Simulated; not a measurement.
# States layer by layer in three layers of Hf₂CS₂ MXene

The density of states of three layers of Hf₂CS₂ MXene, projected onto the atoms of each layer (PBE-D4, 24 × 24 k-points in the plane). Symbols along the top name the layers, the dashed line is the Fermi level. The brightest or darkest 1 % of values share one colour.

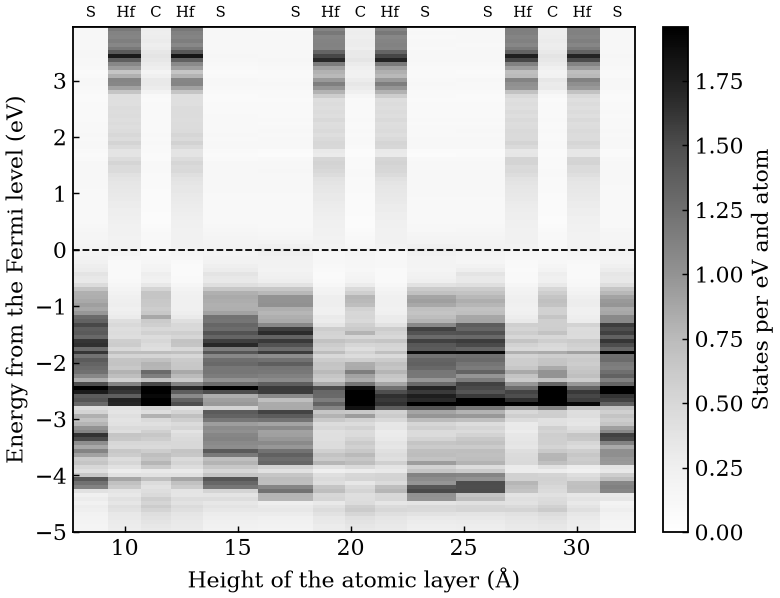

Within 1 eV of the Fermi level the S layers at 8.5, 14.2, 17.6 and 31.8 Å have the most states, 0.31 per eV and atom, and six of the Hf layers the fewest, 0.21. Spin–orbit coupling is left out. Whether such a sheet can be made isn't tested here.

Values given without a source come from calculations.

The run (SCF and DOS, PBE-D4, Hf2CS2, 15 atoms, k-mesh 24×24×1, cutoff 420 eV) took 3.1 min on 4 threads of Arm Neoverse V1, shared host.
